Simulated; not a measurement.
# Au/LiH/Au: the effect of an inserted layer, part 4 of 6

The clean Au/LiH/Au junction against two with a changed interface. Both electrodes are Au fcc(111); the barrier is LiH rock salt(111) (Li and Li faces). In the first transport cell, after relaxation, the nearest pair of electrode and barrier is Au–Li at 2.46 Å, along the normal, at the lower face and Au–Li at 2.46 Å, along the normal, at the upper one. Added layers are forced onto the same net, whatever their own spacing. All share a net of side 2.942 Å, which strains the lower electrode by +0.0 % and the barrier by +3.8 %, against typed lattice constants near PBE's. The first steps treat the bulk electrodes alone.

PBE DFT, plane waves, PAW files (the session's first sound run).

So far, transmission at the Fermi level (a spin, zone mean): step 4 (T(E) of the junction, inserted clean, atomic planes in the barrier 9) 0.0246; step 5 (conductance, inserted clean, atomic planes in the barrier 9) 0.0262.

## Step 6: Relaxation, 18 atoms, spin none, inserted 1 monolayer of Al at the left face

This step: PBE DFT, plane waves, PAW files.

System of this step: Au/1 monolayer of Al/LiH/Au. The cell holds 18 atoms: 8 Au, 1 Al, 5 Li and 4 H. Its edges and angles: a = 2.942 Å, b = 2.942 Å, c = 46.651 Å, α = 90.0°, β = 90.0°, γ = 120.0°. Vacuum lies along c.

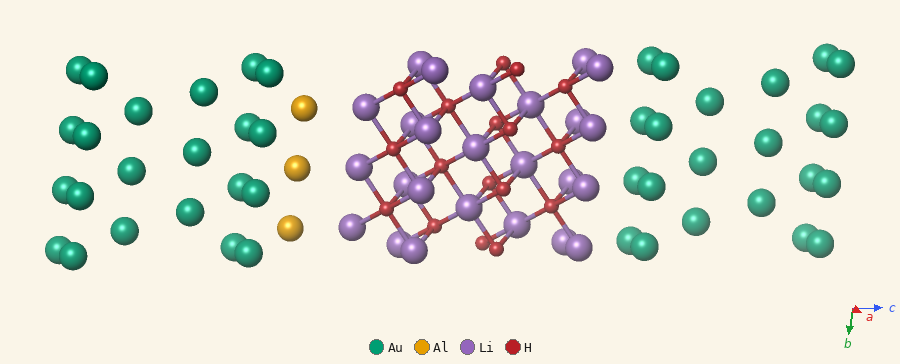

The cell of this step (gold teal, aluminium orange, lithium purple, hydrogen red). Bonds to atoms that aren't drawn are left out. 1×3×1 cells are drawn. Some periodic images of atoms are drawn too.

The new interface needs a relaxation of its own, since bond lengths at the faces set the dipole and the overlap. A short slab in vacuum serves: only the barrier and the layers next to it are taken over, and later cells can add or drop layers in the barrier's middle. The dipole correction removes the field that unlike faces would set up across the vacuum.

Contents of input.yaml:

```yaml
crystal:
  lattice:
    - [2.942, 0.0, 0.0]
    - [-1.471, 2.5478467379, 0.0]
    - [0.0, 0.0, 46.6511961152]
  atoms:
    - { symbol: Au, position: [0.0, 0.0, 0.1714854209] }
    - { symbol: Au, position: [0.33333333, 0.66666667, 0.2229638018] }
    - { symbol: Au, position: [0.66666667, 0.33333333, 0.2744421828] }
    - { symbol: Au, position: [0.0, 0.0, 0.3259205637] }
    - { symbol: Al, position: [0.33333333, 0.66666667, 0.3686807308] }
    - { symbol: Li, position: [0.33333333, 0.66666667, 0.4231273519] }
    - { symbol: H, position: [0.66666667, 0.33333333, 0.4472886159] }
    - { symbol: Li, position: [0.0, 0.0, 0.4714498798] }
    - { symbol: H, position: [0.33333333, 0.66666667, 0.4956111438] }
    - { symbol: Li, position: [0.66666667, 0.33333333, 0.5197724077] }
    - { symbol: H, position: [0.0, 0.0, 0.5439336717] }
    - { symbol: Li, position: [0.33333333, 0.66666667, 0.5680949356] }
    - { symbol: H, position: [0.66666667, 0.33333333, 0.5922561996] }
    - { symbol: Li, position: [0.0, 0.0, 0.6164174635] }
    - { symbol: Au, position: [0.0, 0.0, 0.6740794363] }
    - { symbol: Au, position: [0.33333333, 0.66666667, 0.7255578172] }
    - { symbol: Au, position: [0.66666667, 0.33333333, 0.7770361982] }
    - { symbol: Au, position: [0.0, 0.0, 0.8285145791] }
kpoints:
  mp_grid: { grid: [12, 12, 1] }
scf:
  occupations: { method: fermi_dirac, width: 0.1 }
  max_iter: 150
hamiltonian:
  xc: pbe
efield:
  axis: 3
  dipole_correction: true
relax:
  f_tol: 0.04
  max_steps: 60
output:
  forces: true
```

The run is started by

```bash
$ dft run input.yaml --threads 4 --pin off --max-ram 10240MiB --backend cpu --events-out ev --progress --plain --runs-dir out
```

Numbers of over 12 decimals in the logs are rounded to 6 here.

Log:

```text
[...]
Crystal: 18 atoms, lattice volume = 349.686 Å³
Basis set: ecut = 420 eV, 6743 PW (Γ), exchange–correlation on 40×40×640 points (8 copies of the dense FFT grid, shifted against one another)
Bands: 105, of which v1, the nominal top of the filled ones, is band 87 counted from 1 (86 counted from 0)
Symmetry: 6 space group operations
[...]
k-points: 19 of 144 (time reversal used)
[...]
SCF iter   1: F=—  HF=-106821.848869 eV  |F-HF|=—  |Δ(HF+E_count)|=         —  Δρ=3.36e-3  dr2=2.82e0  ethr=1.77e-3  p=-0.004 e·Å  D=-1.95e-3 V/Å  ΔV_dip=0.09 eV  dr2_dipole=1.81e0  V_vac-E_F(+/−)=4.76/4.67 eV  ⟨swp⟩=7.6  Hψ=8276  notcnv=0  defer=75
[...]
SCF iter   6: F=-106821.781558 eV  HF=-106821.781575 eV  |F-HF|=1.77e-5  |Δ(HF+E_count)|=   1.86e-7  Δρ=3.10e-5  dr2=1.93e-5  ethr=2.30e-8  p=-0.002 e·Å  D=-8.87e-4 V/Å  ΔV_dip=0.04 eV  dr2_dipole=1.15e-6  V_vac-E_F(+/−)=5.16/5.12 eV  ⟨swp⟩=3.5  Hψ=7744  notcnv=0
SCF 1 converged in 6 iterations: F = -106821.781558 eV  dr2 = 1.93e-5
[...]
relax step   1: F+E_penalty+E_count = -106821.78155756 eV  Δ(F+E_penalty+E_count) = +0.000e0 eV  max|allowed force component| = 5.998e-1 eV/Å  Δτ_max = 0.0000 Å  (6 SCF iters, dr2 threshold 4.00e-5 eV, accepted)
[...]
SCF iter   6: F=-106821.818795 eV  HF=-106821.818798 eV  |F-HF|=3.92e-6  |Δ(HF+E_count)|=   1.19e-6  Δρ=2.26e-5  dr2=5.52e-6  ethr=1.29e-8  p=-0.003 e·Å  D=-1.78e-3 V/Å  ΔV_dip=0.08 eV  dr2_dipole=3.03e-7  V_vac-E_F(+/−)=5.22/5.14 eV  ⟨swp⟩=4.6  Hψ=6439  notcnv=0
SCF 2 converged in 6 iterations: F = -106821.818795 eV  dr2 = 5.52e-6
[...]
relax step   2: F+E_penalty+E_count = -106821.81879451 eV  Δ(F+E_penalty+E_count) = -3.724e-2 eV  max|allowed force component| = 7.102e-1 eV/Å  Δτ_max = 0.1909 Å  (6 SCF iters, dr2 threshold 2.25e-5 eV, accepted)
[...]
SCF iter   6: F=-106821.885450 eV  HF=-106821.885455 eV  |F-HF|=4.52e-6  |Δ(HF+E_count)|=   3.70e-6  Δρ=1.98e-5  dr2=5.73e-6  ethr=1.81e-8  p=-0.002 e·Å  D=-1.25e-3 V/Å  ΔV_dip=0.06 eV  dr2_dipole=1.39e-7  V_vac-E_F(+/−)=5.20/5.14 eV  ⟨swp⟩=5.0  Hψ=6873  notcnv=0
SCF 3 converged in 6 iterations: F = -106821.885450 eV  dr2 = 5.73e-6
relax step   3: F+E_penalty+E_count = -106821.88545001 eV  Δ(F+E_penalty+E_count) = -6.666e-2 eV  max|allowed force component| = 9.923e-2 eV/Å  Δτ_max = 0.1073 Å  (6 SCF iters, dr2 threshold 3.15e-5 eV, accepted)
SCF iter   1: F=—  HF=-106821.894529 eV  |F-HF|=—  |Δ(HF+E_count)|=         —  Δρ=2.16e-3  dr2=3.13e-2  ethr=1.29e-4  p=-0.002 e·Å  D=-1.25e-3 V/Å  ΔV_dip=0.06 eV  dr2_dipole=1.05e-2  V_vac-E_F(+/−)=5.20/5.14 eV  ⟨swp⟩=4.3  Hψ=4295  notcnv=0  defer=84
[...]
SCF iter   8: F=-106821.889698 eV  HF=-106821.889698 eV  |F-HF|=8.57e-9  |Δ(HF+E_count)|=   2.54e-8  Δρ=8.16e-7  dr2=7.14e-9  ethr=5.75e-11  p=-0.002 e·Å  D=-1.02e-3 V/Å  ΔV_dip=0.05 eV  dr2_dipole=4.55e-9  V_vac-E_F(+/−)=5.19/5.15 eV  ⟨swp⟩=4.5  Hψ=6393  notcnv=0
SCF 4 converged in 8 iterations: F = -106821.889698 eV  dr2 = 7.14e-9
relax step   4: F+E_penalty+E_count = -106821.88969760 eV  Δ(F+E_penalty+E_count) = -4.248e-3 eV  max|allowed force component| = 3.655e-2 eV/Å  Δτ_max = 0.0460 Å  (8 SCF iters, accepted)
SCF converged after 8 iterations
Free energy (F): -106821.889698 eV
[...]
Internal energy: -106821.752164 eV  (E = F + TS)
E sigma→0 (E₀):  -106821.820931 eV
Entropy (-TS):   -0.137533 eV (-7.641 meV/atom)
Fermi energy:    7.524582 eV
Dipole field:    D = -0.001086 V/Å  (p = -0.002098 e·Å, saw-weighted, corrected)
Work function:   Φ+ = 5.1961 eV   Φ− = 5.1454 eV
[...]
--- Forces (eV/Å), atoms counted from 1 ---
  atom   1  Au     0.00000000     0.00000000     0.00321022
  atom   2  Au     0.00000000    -0.00000000    -0.00441629
  atom   3  Au    -0.00000000    -0.00000000     0.00423656
  atom   4  Au     0.00000000     0.00000000     0.01209841
  atom   5  Al    -0.00000000     0.00000000    -0.03655465
  atom   6  Li     0.00000000     0.00000000     0.01041077
  atom   7  H      0.00000000    -0.00000000     0.00083702
  atom   8  Li     0.00000000     0.00000000    -0.00732587
  atom   9  H      0.00000000    -0.00000000     0.00360562
  atom  10  Li     0.00000000     0.00000000    -0.00734225
  atom  11  H      0.00000000     0.00000000     0.00808471
  atom  12  Li    -0.00000000    -0.00000000    -0.00953841
  atom  13  H     -0.00000000     0.00000000    -0.02166053
  atom  14  Li    -0.00000000    -0.00000000     0.01288293
  atom  15  Au     0.00000000     0.00000000     0.02396409
  atom  16  Au     0.00000000     0.00000000    -0.00944511
  atom  17  Au    -0.00000000     0.00000000     0.00907708
  atom  18  Au     0.00000000    -0.00000000     0.00788060
  max |Σ_I F_I| component: 4.92e-6 eV/Å
--- Relaxed structure (4 steps of the walk, 4 accepted, 0 SCFs on fresh bases) ---
  F+E_penalty+E_count = -106821.88969760 eV   max|allowed force component| = 3.655e-2 eV/Å
  atoms:
[...]
- { symbol: Au, position: [0.333333, 0.666667, 0.218968] }
    - { symbol: Au, position: [0.666667, 0.333333, 0.270293] }
[...]
- { symbol: Al, position: [0.333333, 0.666667, 0.367526] }
    - { symbol: Li, position: [0.333333, 0.666667, 0.423639] }
    - { symbol: H, position: [0.666667, 0.333333, 0.447326] }
[...]
- { symbol: H, position: [0.333333, 0.666667, 0.497005] }
    - { symbol: Li, position: [0.666667, 0.333333, 0.521928] }
    - { symbol: H, position: [-3.206630483825414e-17, -1.4391779952674165e-17, 0.546392] }
    - { symbol: Li, position: [0.333333, 0.666667, 0.570949] }
    - { symbol: H, position: [0.666667, 0.333333, 0.596137] }
[...]
- { symbol: Au, position: [0.333333, 0.666667, 0.725691] }
    - { symbol: Au, position: [0.666667, 0.333333, 0.776680] }
[...]
```

It took 47 s on 4 threads of Arm Neoverse V2, shared host; peak memory 1.3 GiB.

The steps of the relaxation:

```csv
step,energy less that of the first step (eV),largest force component (eV/Å)
1,0.0000,0.5998
2,-0.0372,0.7102
3,-0.1039,0.0992
4,-0.1081,0.0366
```

Forces are held to the 6 operations that the run works with; a distortion that breaks them can't arise in this run.

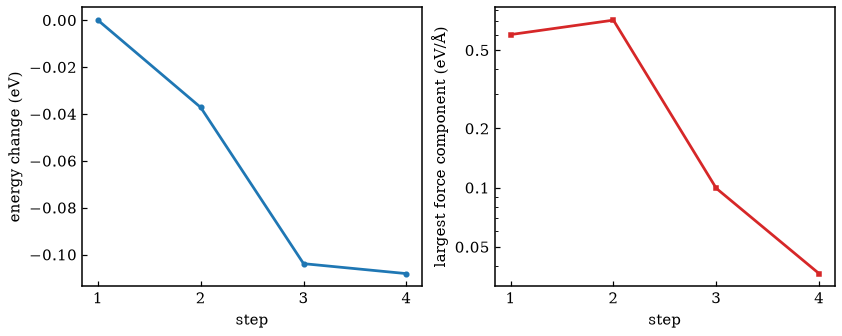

Energy and largest force along the relaxation.

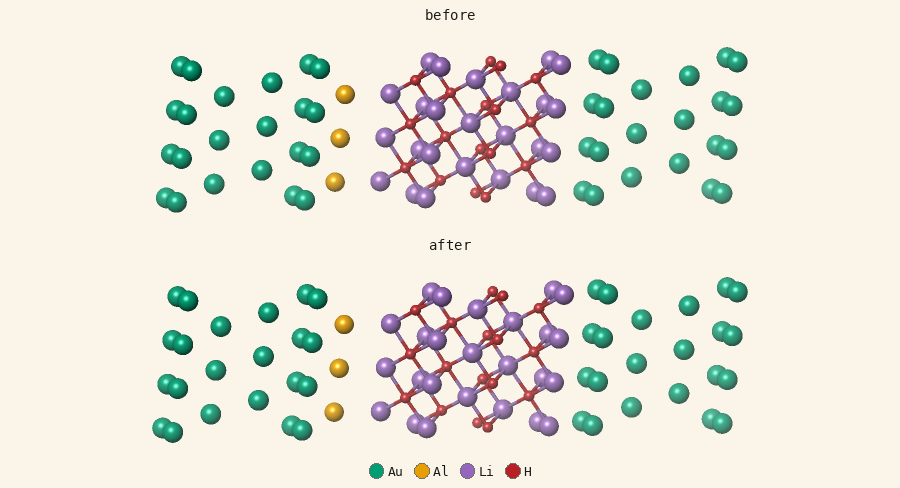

The structure before and after the relaxation, drawn at the same scale. Bonds to atoms that aren't drawn are left out.

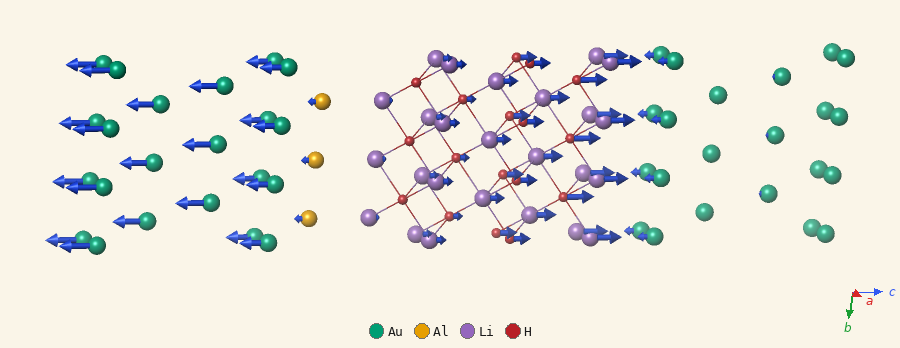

Displacements in the relaxation, exaggerated; the longest in the cell stands for 0.21 Å. Bonds to atoms that aren't drawn are left out. 1×3×1 cells are drawn. Some periodic images of atoms are drawn too.

The atoms that moved most (Å):

```
atom     dx     dy      dz  length
 Au1  0.000  0.000  -0.208   0.208
 Au3  0.000  0.000  -0.194   0.194
 Au2  0.000  0.000  -0.186   0.186
 H13  0.000  0.000   0.181   0.181
Li14  0.000  0.000   0.166   0.166
 Au4  0.000  0.000  -0.148   0.148
Li12  0.000  0.000   0.133   0.133
 H11  0.000  0.000   0.115   0.115
```

This step gave:

```
free energy               : -106821.8897 eV
Fermi energy              : 7.525 eV
work function, upper face : 5.196 eV
work function, lower face : 5.145 eV
dipole moment             : -0.002098 e·Å
dipole field              : -0.001086 V/Å
```

The largest force component on a free atom ends at 0.037 eV/Å. The work functions of the outer faces are 5.15 and 5.20 eV.

(Continued in part 5 of 6.)

[Logs are printed without paths, hosts, clocks, repeated set-up lines and the standing remarks that a program may print on its own settings, such as how far it seeks lower states.]

[Hosts, paths, dates, database ids (printed as entryN), source tags and the programs' standing remarks are cut or masked in the printed files.]
